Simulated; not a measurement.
# A two-dimensional sheet of Mo₂N of the M2X type: a line through a two-coordinate scan

Aim: follow the energy of a two-dimensional sheet of Mo₂N of the M2X type (3 atoms in the cell) along one coordinate, thickness: height of Mo1 above Mo2, all heights scaled alike, with the other held at lattice constant a of the sheet (both vectors scaled alike) = 2.550 Å.

Computed with an electronic-structure code (DFT PBE+D3(BJ), scalar-relativistic, plane waves, PAW, unless a step's input says otherwise).

20 further runs of the same task are left out: 20 set aside as unsound or not needed. Runs told in other sessions of the task aren't counted.

## 1. The starting structure

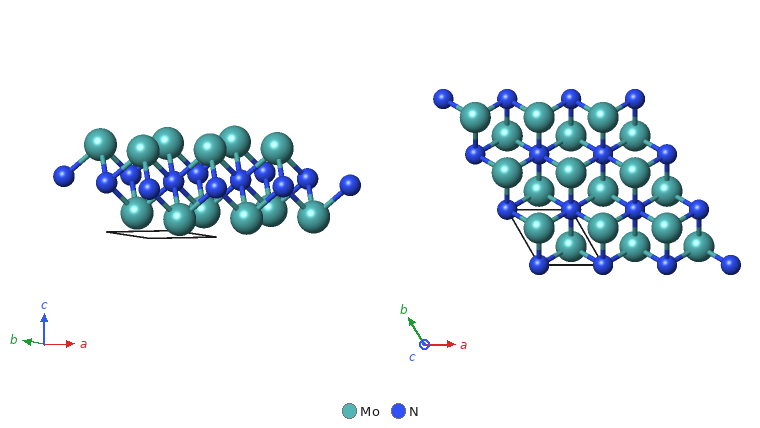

Start, viewed from the side (left, normal up) and from above (right); molybdenum teal, nitrogen blue; 3×3 surface cells (two deep in side views), with atoms on the cell's edges repeated; the outline under the slab is one cell, and the vacuum is left out.

Coordinates:

```
CELL_PARAMETERS angstrom
2.55000 0.00000 0.00000
-1.27500 2.20836 0.00000
0.00000 0.00000 30.00000
ATOMIC_POSITIONS crystal
Mo 0.33333 0.66667 0.54213
Mo 0.66667 0.33333 0.45787
N 0.00000 0.00000 0.50000
```

This is the geometry of the first run shown, built on a cell relaxed beforehand with the same method.

## 2. Plan of the line

Atoms count from 1 in the order of the input.

The lattice constant and the thickness of a sheet are varied, nothing relaxed.

- lattice constant a of the sheet (both vectors scaled alike): 7 values from 2.550 to 2.993 Å
- thickness: height of Mo1 above Mo2, all heights scaled alike: 7 values from 2.528 to 3.114 Å

Nothing else is relaxed. Points are written as (first, second).

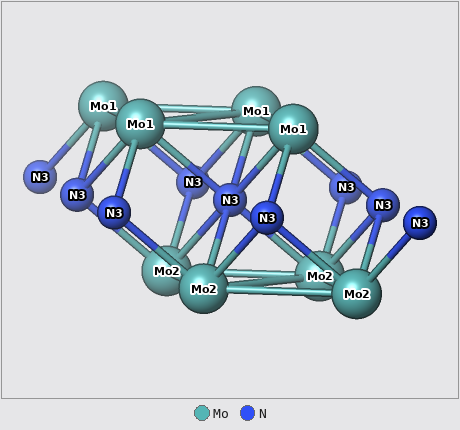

The geometry at (2.550 Å, 2.528 Å).

## 3. Point (2.550 Å, 2.528 Å)

Along c the cell is not periodic, so the sheet has no images above or below.

input.yaml

```yaml
crystal:
  lattice:
    - [2.55, 0.0, 0.0]
    - [-1.275, 2.2083647797, 0.0]
    - [0.0, 0.0, 30.0]
  atoms:
    - { symbol: Mo, position: [0.3333333333, 0.6666666667, 0.5421333333] }
    - { symbol: Mo, position: [0.6666666667, 0.3333333333, 0.4578666667] }
    - { symbol: "N", position: [0.0, 0.0, 0.5] }
  periodic: [true, true, false]
basis:
  ecutwfc: 420
kpoints:
  mp_grid: { grid: [18, 18, 1] }
hamiltonian:
  xc: pbe
  pseudopotentials: { kind: paw, paw: { folder: soft_1 } }
  dispersion: d3bj
scf:
  occupations: { method: gaussian, width: 0.1 }
output:
  forces: true
  stress: true
  eigenvalues: true
  write_density: true
  write_potential: true
  elf: true
  volumetric_format: npy
```

On the command line:

```console
$ dft run input.yaml --threads 2 --pin off --max-ram 6144MiB --backend cpu --events-out ev --progress --plain --runs-dir out
```

The program printed (excerpt; [...] marks lines left out):

```text
Warning: RAYON_NUM_THREADS=2 ignored (pool sized by the plan → 2); use --threads N
[...]
Pseudopotentials: kind: paw
Pseudopotential: Mo, paw, valence charge 14, recommended cutoff 420 eV (normal), <dir>
Pseudopotential: N, paw, valence charge 5, recommended cutoff 420 eV (normal), <dir>
Functional definition: PBE
[...]
Crystal: 3 atoms, lattice volume = 168.940 Å³
Basis set: ecut = 420 eV, 3371 PW (Γ), exchange–correlation on 36×36×432 points (8 copies of the dense FFT grid, shifted against one another)
Bands: 21, of which v1, the nominal top of the filled ones, is band 17 counted from 1 (16 counted from 0)
Symmetry: 12 space group operations
Space group: P-3m1 (ITA 164), of the structure as read, at distance tolerance 5.5e-5 Å
k-points: 37 of 324
[...]
SCF iter   1: F=—  HF=-10295.666976 eV  |F-HF|=—  |Δ(HF+E_count)|=         —  Δρ=8.28e-2  dr2=1.56e1  ethr=3.10e-3  ⟨swp⟩=14.5  Hψ=7558  notcnv=0
[...]
SCF iter   9: F=-10292.040487 eV  HF=-10292.040486 eV  |F-HF|=7.96e-8  |Δ(HF+E_count)|=   9.48e-7  Δρ=3.55e-6  dr2=1.53e-8  ethr=3.03e-10  ⟨swp⟩=29.4  Hψ=12053  notcnv=0
[...]
WARN: The input density's exchange-correlation potential varies sharply where the density is thin. Do not read a vacuum level from v_tot or v_xc, or from such a field of the output density. On a cell that repeats whose density bears no net charge and no dipole along the vacuum's axis use [...]
SCF converged after 9 iterations
Free energy (F): -10292.040487 eV
[...]
E sigma→0 (E₀):  -10292.033935 eV
Entropy (-TS):   -0.013103 eV (-4.368 meV/atom)
Fermi energy:    -5.116048 eV
[...]
--- Forces (eV/Å), atoms counted from 1 ---
  atom   1  Mo     0.00000000     0.00000000     7.32991415
  atom   2  Mo     0.00000000    -0.00000000    -7.32991415
  atom   3  N      0.00000000     0.00000000     0.00000000
[...]
--- 2D stress c σ (N/m, compression-positive) ---
       73.217071       0.000000       0.000000
       -0.000000      73.217071       0.000000
        0.000000       0.000000       0.000000
  P = ½ c Tr σ = 73.2171 N/m
--- Band table (eV; the first three rows and the last of 37) ---
  k-point 0: bands = ["-66.9683", "-66.8524", "-41.9300", "-40.9002", "-39.6612", "-39.6612", "-39.6350", "-39.6350", "-23.4849", "-14.7403", "-11.7765", "-11.7765", "-10.3085", "-7.0548", "-7.0548", "-6.5954", "-6.5015", "-5.5640", "-4.5416", "-4.5416", "-3.8729"]
[...]
```

Wall time 5.9 s (2 threads of Arm Neoverse V2, shared host); peak memory 0.45 GiB.

This gives work function 5.12 eV.

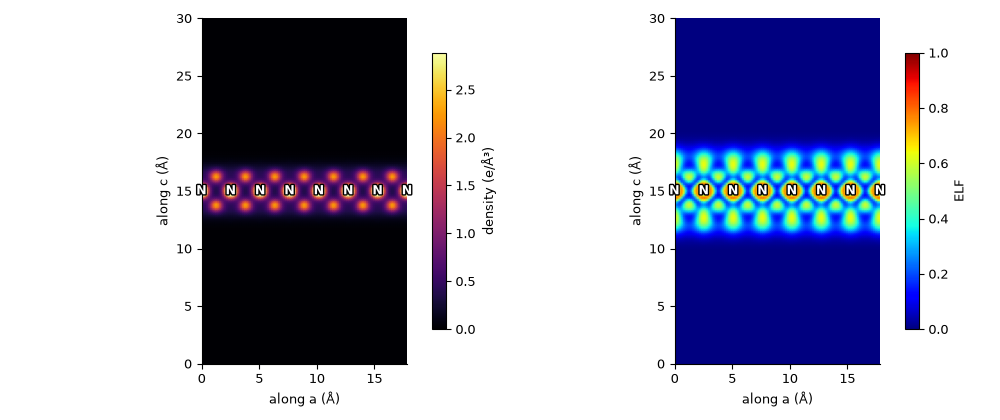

Density (left) and ELF (right) in a lattice plane of the grid's cell (edges 2.55 and 30.00 Å, at 0.000 of the third edge), which holds N. Only atoms in the plane are labelled; the density scale stops at 2.88 e/Å³. Both are smooth fields of the valence electrons: close to the nuclei they are not physical.

The highest ELF values outside the cores: 0.79 in the shell around N, 0.6 Å from N; 0.64 outside the outer layer, 1.9 Å from Mo.

## 4. Grid point (2.550 Å, 2.625 Å)

input.yaml

```yaml
crystal:
  lattice:
    - [2.55, 0.0, 0.0]
    - [-1.275, 2.2083647797, 0.0]
    - [0.0, 0.0, 30.0]
  atoms:
    - { symbol: Mo, position: [0.3333333333, 0.6666666667, 0.54375] }
    - { symbol: Mo, position: [0.6666666667, 0.3333333333, 0.45625] }
    - { symbol: "N", position: [0.0, 0.0, 0.5] }
  periodic: [true, true, false]
basis:
  ecutwfc: 420
kpoints:
  mp_grid: { grid: [18, 18, 1] }
hamiltonian:
  xc: pbe
  pseudopotentials: { kind: paw, paw: { folder: soft_1 } }
  dispersion: d3bj
scf:
  occupations: { method: gaussian, width: 0.1 }
output:
  forces: true
  stress: true
  eigenvalues: true
```

On the command line:

```console
$ dft run input.yaml --threads 2 --pin off --max-ram 6144MiB --backend cpu --events-out ev --progress --plain --runs-dir out
```

The program printed (excerpt; [...] marks lines left out):

```text
[...]
SCF converged after 9 iterations
Free energy (F): -10292.685223 eV
[...]
E sigma→0 (E₀):  -10292.679944 eV
Entropy (-TS):   -0.010559 eV (-3.520 meV/atom)
Fermi energy:    -5.202867 eV
[...]
--- Forces (eV/Å), atoms counted from 1 ---
  atom   1  Mo     0.00000000     0.00000000     5.93594269
  atom   2  Mo     0.00000000    -0.00000000    -5.93594269
  atom   3  N      0.00000000     0.00000000     0.00000000
[...]
--- 2D stress c σ (N/m, compression-positive) ---
       63.572554      -0.000000       0.000000
        0.000000      63.572554       0.000000
        0.000000       0.000000       0.000000
  P = ½ c Tr σ = 63.5726 N/m
--- Band table (eV; the first three rows and the last of 37) ---
  k-point 0: bands = ["-66.9316", "-66.8498", "-41.7487", "-40.9251", "-39.6290", "-39.6290", "-39.6115", "-39.6115", "-23.3924", "-14.3789", "-11.0897", "-11.0897", "-10.3750", "-6.9439", "-6.9439", "-6.6983", "-6.4708", "-5.8174", "-4.6275", "-4.6275", "-3.6442"]
[...]
```

Wall time 4.3 s (2 threads of Arm Neoverse V2, shared host); peak memory 0.44 GiB.

Read from this run: work function 5.20 eV.

## 5. The run at (2.550 Å, 2.723 Å)

Changes to input.yaml since step 4:

```diff
@@ -6,4 +6,4 @@
   atoms:
-    - { symbol: Mo, position: [0.3333333333, 0.6666666667, 0.54375] }
-    - { symbol: Mo, position: [0.6666666667, 0.3333333333, 0.45625] }
+    - { symbol: Mo, position: [0.3333333333, 0.6666666667, 0.5453833333] }
+    - { symbol: Mo, position: [0.6666666667, 0.3333333333, 0.4546166667] }
     - { symbol: "N", position: [0.0, 0.0, 0.5] }
```

On the command line:

```console
$ dft run input.yaml --threads 2 --pin off --max-ram 6144MiB --backend cpu --events-out ev --progress --plain --runs-dir out
```

The program printed (excerpt; [...] marks lines left out):

```text
[...]
SCF converged after 9 iterations
Free energy (F): -10293.196510 eV
[...]
E sigma→0 (E₀):  -10293.190809 eV
Entropy (-TS):   -0.011401 eV (-3.800 meV/atom)
Fermi energy:    -5.222947 eV
[...]
--- Forces (eV/Å), atoms counted from 1 ---
  atom   1  Mo     0.00000000     0.00000000     4.50868573
  atom   2  Mo     0.00000000    -0.00000000    -4.50868573
  atom   3  N      0.00000000     0.00000000     0.00000000
[...]
--- 2D stress c σ (N/m, compression-positive) ---
       55.524488      -0.000000       0.000000
       -0.000000      55.524488       0.000000
        0.000000       0.000000       0.000000
  P = ½ c Tr σ = 55.5245 N/m
--- Band table (eV; the first three rows and the last of 37) ---
  k-point 0: bands = ["-66.8553", "-66.7980", "-41.5466", "-40.8953", "-39.5535", "-39.5535", "-39.5421", "-39.5421", "-23.2236", "-14.0044", "-10.3897", "-10.3897", "-10.3757", "-6.8480", "-6.7997", "-6.7997", "-6.4246", "-5.9544", "-4.6440", "-4.6440", "-3.3886"]
[...]
```

It took 4.2 s on 2 threads of Arm Neoverse V2, shared host; peak memory 0.44 GiB.

This gives work function 5.22 eV.

## 6. The run at (2.550 Å, 2.821 Å)

Changes to input.yaml since step 5:

```diff
@@ -6,4 +6,4 @@
   atoms:
-    - { symbol: Mo, position: [0.3333333333, 0.6666666667, 0.5453833333] }
-    - { symbol: Mo, position: [0.6666666667, 0.3333333333, 0.4546166667] }
+    - { symbol: Mo, position: [0.3333333333, 0.6666666667, 0.5470166667] }
+    - { symbol: Mo, position: [0.6666666667, 0.3333333333, 0.4529833333] }
     - { symbol: "N", position: [0.0, 0.0, 0.5] }
@@ -24 +24,5 @@
   eigenvalues: true
+  write_density: true
+  write_potential: true
+  elf: true
+  volumetric_format: npy
```

On the command line:

```console
$ dft run input.yaml --threads 2 --pin off --max-ram 6144MiB --backend cpu --events-out ev --progress --plain --runs-dir out
```

The program printed (excerpt; [...] marks lines left out):

```text
[...]
WARN: The output density's exchange-correlation potential varies sharply where the density is thin. Do not read a vacuum level from v_tot or v_xc, or from such a field of the output density. On a cell that repeats whose density bears no net charge and no dipole along the vacuum's axis use [...]
SCF converged after 9 iterations
Free energy (F): -10293.567857 eV
[...]
E sigma→0 (E₀):  -10293.562553 eV
Entropy (-TS):   -0.010609 eV (-3.536 meV/atom)
Fermi energy:    -5.187194 eV
[...]
--- Forces (eV/Å), atoms counted from 1 ---
  atom   1  Mo     0.00000000    -0.00000000     3.08320735
  atom   2  Mo     0.00000000     0.00000000    -3.08320735
  atom   3  N      0.00000000     0.00000000     0.00000000
[...]
--- 2D stress c σ (N/m, compression-positive) ---
       49.267007       0.000000       0.000000
        0.000000      49.267007       0.000000
        0.000000       0.000000       0.000000
  P = ½ c Tr σ = 49.2670 N/m
--- Band table (eV; the first three rows and the last of 37) ---
  k-point 0: bands = ["-66.7744", "-66.7345", "-41.3576", "-40.8469", "-39.4710", "-39.4710", "-39.4636", "-39.4636", "-23.0132", "-13.6500", "-10.3492", "-9.7195", "-9.7195", "-7.0420", "-6.6549", "-6.6549", "-6.3743", "-6.0053", "-4.6257", "-4.6257", "-3.1439"]
[...]
```

Wall time 6 s (2 threads of Arm Neoverse V2, shared host); peak memory 0.45 GiB.

From the log: work function 5.19 eV.

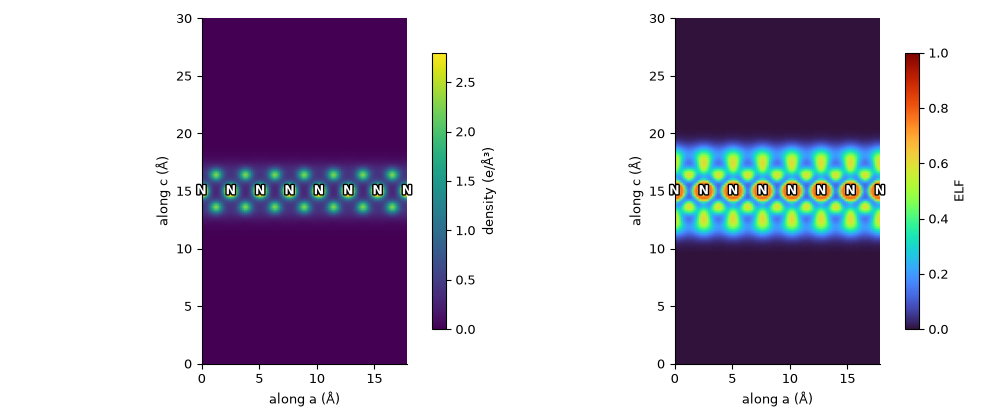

Density (left) and ELF (right) in a lattice plane of the grid's cell (edges 2.55 and 30.00 Å, at 0.000 of the third edge), which holds N. Only atoms in the plane are labelled; the density scale stops at 2.80 e/Å³. Both are smooth fields of the valence electrons: close to the nuclei they are not physical.

The highest ELF values outside the cores: 0.79 in the shell around N, 0.7 Å from N; 0.62 outside the outer layer, 1.8 Å from Mo.

## 7. Changed: xc revpbe, occupations.method tetrahedron_uncorrected, ecutwfc left out, width left out

input.yaml

```yaml
crystal:
  lattice:
    - [2.55, 0.0, 0.0]
    - [-1.275, 2.2083647797, 0.0]
    - [0.0, 0.0, 30.0]
  atoms:
    - { symbol: Mo, position: [0.3333333333, 0.6666666667, 0.5470166667] }
    - { symbol: Mo, position: [0.6666666667, 0.3333333333, 0.4529833333] }
    - { symbol: "N", position: [0.0, 0.0, 0.5] }
  periodic: [true, true, false]
kpoints:
  mp_grid: { grid: [18, 18, 1] }
hamiltonian:
  xc: revpbe
  pseudopotentials: { kind: paw, paw: { folder: soft_1 } }
  dispersion: d3bj
scf:
  occupations: { method: tetrahedron_uncorrected }
output:
  forces: true
  eigenvalues: true
  stress: true
```

On the command line:

```console
$ dft run input.yaml --threads 2 --pin off --max-ram 6144MiB --backend cpu --events-out ev --progress --plain --runs-dir out
```

The program printed (excerpt; [...] marks lines left out):

```text
Warning: RAYON_NUM_THREADS=2 ignored (pool sized by the plan → 2); use --threads N
[...]
Pseudopotentials: kind: paw
Pseudopotential: Mo, paw, valence charge 14, recommended cutoff 420 eV (normal), <dir>
Pseudopotential: N, paw, valence charge 5, recommended cutoff 420 eV (normal), <dir>
Functional definition: revPBE
[...]
Crystal: 3 atoms, lattice volume = 168.940 Å³
Basis set: ecut = 420 eV, 3371 PW (Γ), exchange–correlation on 36×36×432 points (8 copies of the dense FFT grid, shifted against one another)
Bands: 21, of which v1, the nominal top of the filled ones, is band 17 counted from 1 (16 counted from 0)
Symmetry: 12 space group operations
Space group: P-3m1 (ITA 164), of the structure as read, at distance tolerance 5.5e-5 Å
k-points: 37 of 324
[...]
SCF iter   1: F=—  HF=-10308.876920 eV  |F-HF|=—  |Δ(HF+E_count)|=         —  Δρ=7.88e-2  dr2=1.45e1  ethr=3.10e-3  ⟨swp⟩=15.5  Hψ=7594  notcnv=0
[...]
SCF iter  12: F=-10305.679212 eV  HF=-10305.679212 eV  |F-HF|=1.09e-10  |Δ(HF+E_count)|=  2.11e-10  Δρ=8.90e-8  dr2=8.75e-12  ethr=2.66e-12  ⟨swp⟩=2.2  Hψ=3414  notcnv=0
[...]
SCF converged after 12 iterations
an eigenvalue changed by more than its tolerance at an iteration that met the thresholds in force, so the SCF went on 2 times: the last check found none over its tolerance
Free energy (F): -10305.679212 eV
[...]
E sigma→0 (E₀):  -10305.679212 eV
Fermi energy:    -5.079138 eV
[...]
--- Forces (eV/Å), atoms counted from 1 ---
  atom   1  Mo     0.00000000     0.00000000     3.12244072
  atom   2  Mo     0.00000000    -0.00000000    -3.12244072
  atom   3  N      0.00000000     0.00000000     0.00000000
[...]
--- 2D stress c σ (N/m, compression-positive) ---
       47.909767       0.000000       0.000000
       -0.000000      47.909767       0.000000
        0.000000       0.000000       0.000000
  P = ½ c Tr σ = 47.9098 N/m
--- Band table (eV; the first three rows and the last of 37) ---
[... band rows left out ...]
[...]
```

It took 5.2 s on 2 threads of Arm Neoverse V2, shared host; peak memory 0.44 GiB.

```
    run     ending   energy change  gap (eV)  force (eV/Å)  cycles   time
 step 6  converged               -      0.00          3.08       9    6 s
variant  converged  not comparable      0.00          3.12      12  5.2 s
```

After a change of functional the difference of the totals has no physical meaning; the largest force goes from 3.08 to 3.12 eV/Å. The smearing changed too.

## 8. Point (2.550 Å, 2.919 Å)

input.yaml

```yaml
crystal:
  lattice:
    - [2.55, 0.0, 0.0]
    - [-1.275, 2.2083647797, 0.0]
    - [0.0, 0.0, 30.0]
  atoms:
    - { symbol: Mo, position: [0.3333333333, 0.6666666667, 0.54865] }
    - { symbol: Mo, position: [0.6666666667, 0.3333333333, 0.45135] }
    - { symbol: "N", position: [0.0, 0.0, 0.5] }
  periodic: [true, true, false]
basis:
  ecutwfc: 420
kpoints:
  mp_grid: { grid: [18, 18, 1] }
hamiltonian:
  xc: pbe
  pseudopotentials: { kind: paw, paw: { folder: soft_1 } }
  dispersion: d3bj
scf:
  occupations: { method: gaussian, width: 0.1 }
output:
  forces: true
  stress: true
  eigenvalues: true
```

On the command line:

```console
$ dft run input.yaml --threads 2 --pin off --max-ram 6144MiB --backend cpu --events-out ev --progress --plain --runs-dir out
```

The program printed (excerpt; [...] marks lines left out):

```text
Warning: RAYON_NUM_THREADS=2 ignored (pool sized by the plan → 2); use --threads N
[...]
Pseudopotentials: kind: paw
Pseudopotential: Mo, paw, valence charge 14, recommended cutoff 420 eV (normal), <dir>
Pseudopotential: N, paw, valence charge 5, recommended cutoff 420 eV (normal), <dir>
Functional definition: PBE
[...]
Crystal: 3 atoms, lattice volume = 168.940 Å³
Basis set: ecut = 420 eV, 3371 PW (Γ), exchange–correlation on 36×36×432 points (8 copies of the dense FFT grid, shifted against one another)
Bands: 21, of which v1, the nominal top of the filled ones, is band 17 counted from 1 (16 counted from 0)
Symmetry: 12 space group operations
Space group: P-3m1 (ITA 164), of the structure as read, at distance tolerance 5.5e-5 Å
k-points: 37 of 324
[...]
SCF iter   1: F=—  HF=-10297.047806 eV  |F-HF|=—  |Δ(HF+E_count)|=         —  Δρ=7.91e-2  dr2=1.47e1  ethr=3.10e-3  ⟨swp⟩=13.7  Hψ=7200  notcnv=0
[...]
SCF iter   9: F=-10293.805877 eV  HF=-10293.805877 eV  |F-HF|=2.05e-8  |Δ(HF+E_count)|=   5.24e-7  Δρ=2.41e-6  dr2=1.01e-8  ethr=3.03e-10  ⟨swp⟩=18.1  Hψ=6687  notcnv=0
[...]
SCF converged after 9 iterations
Free energy (F): -10293.805877 eV
[...]
E sigma→0 (E₀):  -10293.800523 eV
Entropy (-TS):   -0.010707 eV (-3.569 meV/atom)
Fermi energy:    -5.185396 eV
[...]
--- Forces (eV/Å), atoms counted from 1 ---
  atom   1  Mo     0.00000000     0.00000000     1.79622011
  atom   2  Mo     0.00000000    -0.00000000    -1.79622011
  atom   3  N      0.00000000     0.00000000     0.00000000
[...]
--- 2D stress c σ (N/m, compression-positive) ---
       44.050873       0.000000       0.000000
        0.000000      44.050873       0.000000
        0.000000       0.000000       0.000000
  P = ½ c Tr σ = 44.0509 N/m
--- Band table (eV; the first three rows and the last of 37) ---
  k-point 0: bands = ["-66.7231", "-66.6954", "-41.2103", "-40.8126", "-39.4187", "-39.4187", "-39.4138", "-39.4138", "-22.8006", "-13.3508", "-10.3379", "-9.1201", "-9.1201", "-7.2763", "-6.5480", "-6.5480", "-6.3426", "-6.0261", "-4.6111", "-4.6111", "-2.9444"]
[...]
```

Run time: 4.2 s. Hardware: 2 threads of Arm Neoverse V2, shared host; peak memory 0.44 GiB.

This gives work function 5.19 eV.

## 9. Changed: chi_scale 0.0

Changes to input.yaml since step 8:

```diff
@@ -20,5 +20,6 @@
   occupations: { method: gaussian, width: 0.1 }
+  initial_density: { chi_scale: 0.0 }
 output:
   forces: true
+  eigenvalues: true
   stress: true
-  eigenvalues: true
```

On the command line:

```console
$ dft run input.yaml --threads 2 --pin off --max-ram 6144MiB --backend cpu --events-out ev --progress --plain --runs-dir out
```

The program printed (excerpt; [...] marks lines left out):

```text
Warning: RAYON_NUM_THREADS=2 ignored (pool sized by the plan → 2); use --threads N
[...]
Pseudopotentials: kind: paw
Pseudopotential: Mo, paw, valence charge 14, recommended cutoff 420 eV (normal), <dir>
Pseudopotential: N, paw, valence charge 5, recommended cutoff 420 eV (normal), <dir>
Functional definition: PBE
[...]
Crystal: 3 atoms, lattice volume = 168.940 Å³
Basis set: ecut = 420 eV, 3371 PW (Γ), exchange–correlation on 36×36×432 points (8 copies of the dense FFT grid, shifted against one another)
Bands: 21, of which v1, the nominal top of the filled ones, is band 17 counted from 1 (16 counted from 0)
Symmetry: 12 space group operations
Space group: P-3m1 (ITA 164), of the structure as read, at distance tolerance 5.5e-5 Å
k-points: 37 of 324
[...]
SCF iter   1: F=—  HF=-10297.041786 eV  |F-HF|=—  |Δ(HF+E_count)|=         —  Δρ=7.91e-2  dr2=1.47e1  ethr=3.10e-3  ⟨swp⟩=13.8  Hψ=7211  notcnv=0
[...]
SCF iter   9: F=-10293.805877 eV  HF=-10293.805877 eV  |F-HF|=2.12e-8  |Δ(HF+E_count)|=   5.39e-7  Δρ=2.38e-6  dr2=8.85e-9  ethr=3.03e-10  ⟨swp⟩=17.9  Hψ=6612  notcnv=0
[...]
SCF converged after 9 iterations
Free energy (F): -10293.805877 eV
[...]
E sigma→0 (E₀):  -10293.800523 eV
Entropy (-TS):   -0.010707 eV (-3.569 meV/atom)
Fermi energy:    -5.185381 eV
[...]
--- Forces (eV/Å), atoms counted from 1 ---
  atom   1  Mo     0.00000000     0.00000000     1.79622522
  atom   2  Mo     0.00000000    -0.00000000    -1.79622522
  atom   3  N      0.00000000     0.00000000     0.00000000
[...]
--- 2D stress c σ (N/m, compression-positive) ---
       44.050850       0.000000       0.000000
       -0.000000      44.050850       0.000000
        0.000000       0.000000       0.000000
  P = ½ c Tr σ = 44.0509 N/m
--- Band table (eV; the first three rows and the last of 37) ---
  k-point 0: bands = ["-66.7230", "-66.6954", "-41.2103", "-40.8126", "-39.4186", "-39.4186", "-39.4138", "-39.4138", "-22.8005", "-13.3508", "-10.3378", "-9.1201", "-9.1201", "-7.2763", "-6.5480", "-6.5480", "-6.3426", "-6.0260", "-4.6111", "-4.6111", "-2.9444"]
[...]
```

Run time: 4.3 s. Hardware: 2 threads of Arm Neoverse V2, shared host; peak memory 0.42 GiB.

```
    run     ending  energy change  gap (eV)  force (eV/Å)  cycles   time
 step 8  converged              0      0.00          1.80       9  4.2 s
variant  converged   0.0 meV/atom      0.00          1.80       9  4.3 s
```

Energy and cycle count are those of the reference, so the change (start) left the result and the number of cycles as they were.

[end of part 1 of 2]
